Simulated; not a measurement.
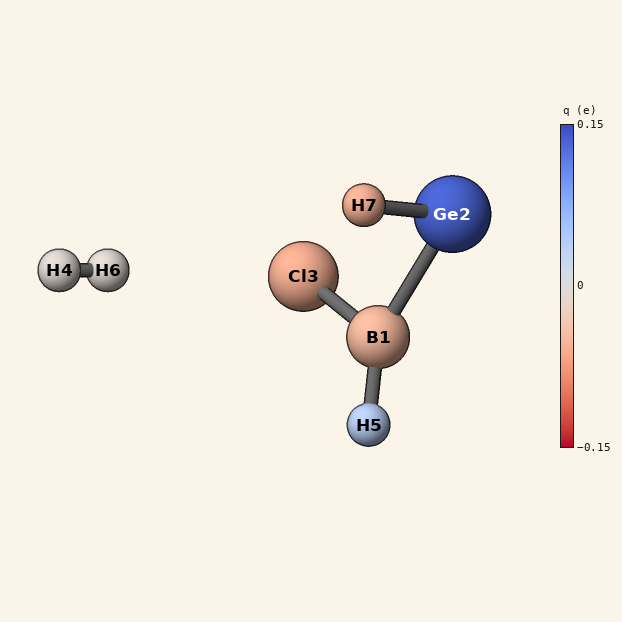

Atoms are coloured by their Mulliken charges. Computed geometry: PBE-D4/def2-SVP optimisation. No frequency run is at hand to confirm it as a minimum. Properties computed with RKS PBE-D4/def2-SVP.

### Which atom carries the highest charge (most positive or least negative)?

Ge2 (0.13 e).

### And the lowest?

Cl3 (−0.06 e).

List the Mulliken charges.

| atom | value (e) |
| --- | --- |
| B1 | −0.05 |
| Ge2 | 0.13 |
| Cl3 | −0.06 |
| H4 | −0.01 |
| H5 | 0.04 |
| H6 | −0.01 |
| H7 | −0.05 |

Mulliken values depend strongly on the basis set and can even reverse the polarity of a bond.

Time and hardware: the run behind this (7 atoms in its input) took 48 s on 2 threads of Arm Neoverse V1. The host was shared, and the program was a development build.
